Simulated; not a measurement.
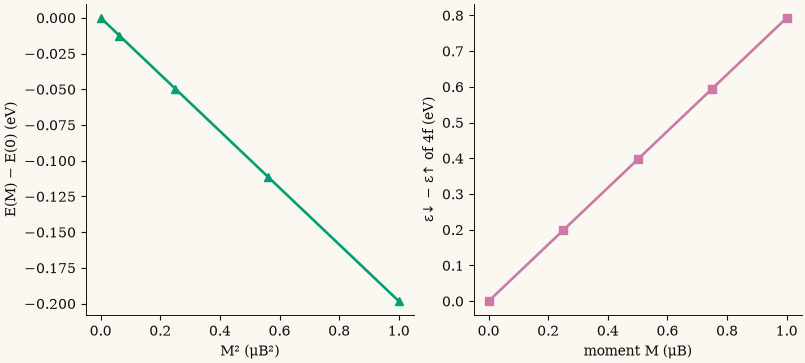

For Tm⁺ in [Xe] 4f13 6s1, the spin moment of the 4f shell is fixed at a series of values. Theory: non-relativistic Kohn-Sham, BLYP, spin-polarised, spherical densities, point nucleus (computed with the in-house radial solver). The plot shows the energy and the exchange splitting.

**Describe both curves.**

The energy falls with the moment, to −0.198 eV at M = 1 μB, the largest moment run; with one electron or hole in the shell the exact energy would hardly depend on M, so most of the fall is the functional's fractional-spin error. A fit E = −I M²/4 gives an exchange integral I of about 0.79 eV, and the exchange splitting grows nearly in proportion to M, to 0.793 eV (0.79 eV per μB).

Run times: 5 timed runs behind this needed 0.34 s of wall time each, on one thread (processor not recorded).
